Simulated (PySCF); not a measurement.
CH₈GeSSi (SMILES C[SiH2][S][GeH3])

The calculation's input:

```
{"job": {"kind": "uv", "xc": "CAM-B3LYP", "basis": "def2-SVPD", "nstates": 8, "ntriplets": 3}, "charge": 0, "multiplicity": 1}
C     -1.705238     0.542608     0.305217
Si    -0.864270    -1.071195    -0.225702
S      0.959904    -0.637864    -1.315431
Ge     2.126586     0.379625     0.234000
H     -1.123777     1.060106     1.066131
H     -2.691579     0.349387     0.715878
H     -1.821800     1.219469    -0.538056
H     -0.507360    -1.890211     0.934214
H     -1.625606    -1.817417    -1.218437
H      3.494484     0.618071    -0.323768
H      1.524578     1.703009     0.623674
H      2.235276    -0.456273     1.480974
```

Command:

```sh
OMP_NUM_THREADS=1 python probes_run.py task.json out
```

Geometry: GFN2-xTB.

Theory: PySCF, CAM-B3LYP/def2-SVPD, SCF density, gas phase.

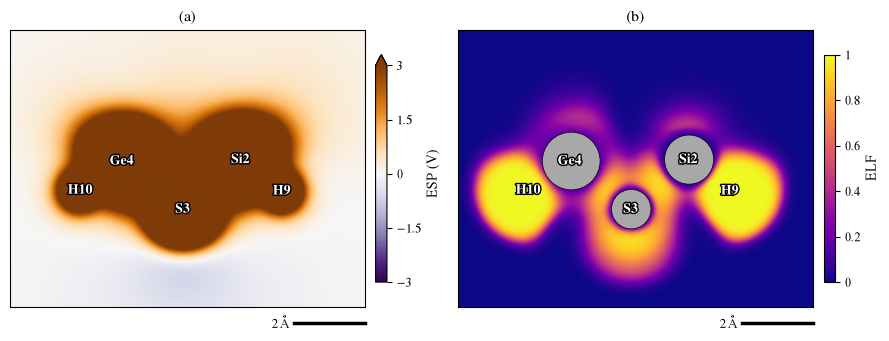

Figure 1. (a) electrostatic potential; (b) ELF on the plane of atoms Si2, S3 and Ge4. Grey discs cover the atomic cores in the ELF map.

### Interpret the plot.

- Atoms in the plane: Si, S, Ge and H.
- Si–S (2.17 Å): the ELF peaks at about 0.90 between the atoms; a shared electron pair.
- Ge–S (2.19 Å): the ELF peaks at about 0.85 in the valence shell of S, 0.9 Å from its nucleus, and is about 0.75 at the midpoint.
- Si–H (1.46 Å): the ELF climbs to about 1 towards the hydrogen, as it does in any bond to H.
- Ge–H (1.50 Å): the ELF climbs to about 1 towards the hydrogen.
- The ELF also peaks beside S3, away from the bonds: lone-pair regions.
- In this plane, outside the dense part of the molecule, the potential is most negative (−0.7 V) near S3.

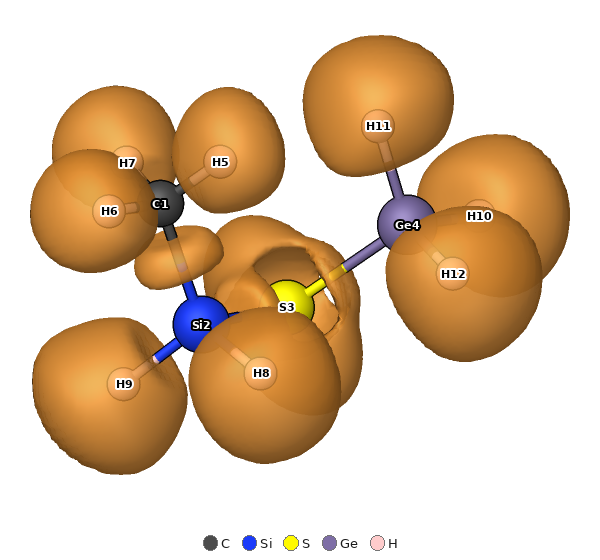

Figure 2. Isosurface of the ELF at 0.8 (orange), seen at a tilt. Core shells and regions of very low density are left out.

### What do the ELF domains correspond to?

At this value the surface marks out one region between bonded C–Si atoms (shared pairs), eight regions around hydrogen nuclei and one region on S in which the atom's valence shell and bonds are merged. Along the contacts the grid gives the following. C–Si (1.90 Å): the ELF peaks at about 0.95 between the atoms: localised, covalent bonding.

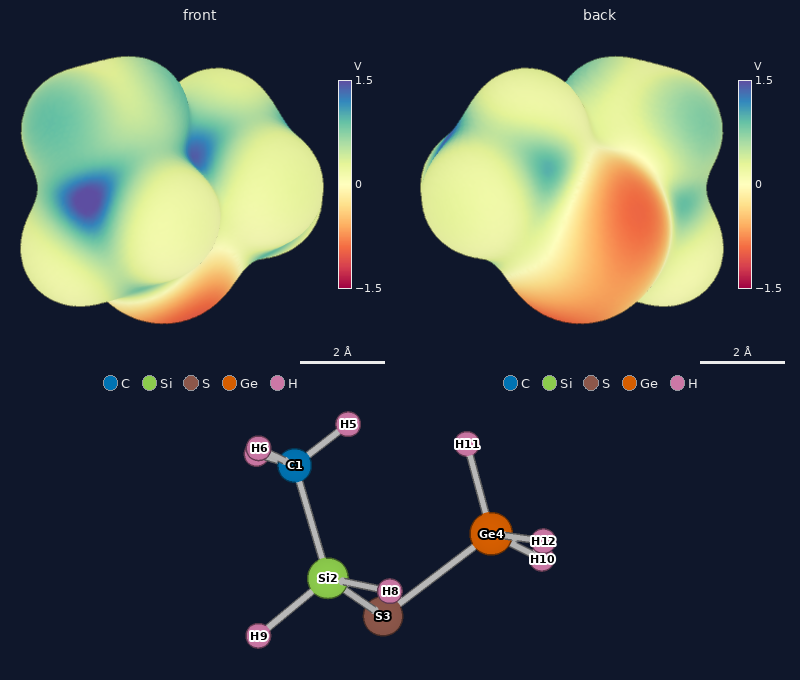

Figure 3. The electrostatic potential painted on the density surface at 0.002 e/bohr³, seen from the front and from behind; red is negative and blue positive. The bare structure is drawn below in the same view.

### Which sites attract a positive test charge, and which a negative one?

A positive charge is drawn to the negative regions and a negative charge to the positive ones. The most negative region (about −0.9 V) lies over S3, the most positive (about +1.4 V) over Si2 and Ge4.

Timing: the TDDFT CAM-B3LYP/def2-SVPD run behind this (12 atoms in its input) took 54 s of wall time on one thread of Arm Neoverse N1, with a peak memory of 0.74 GiB. The host was shared with other jobs.
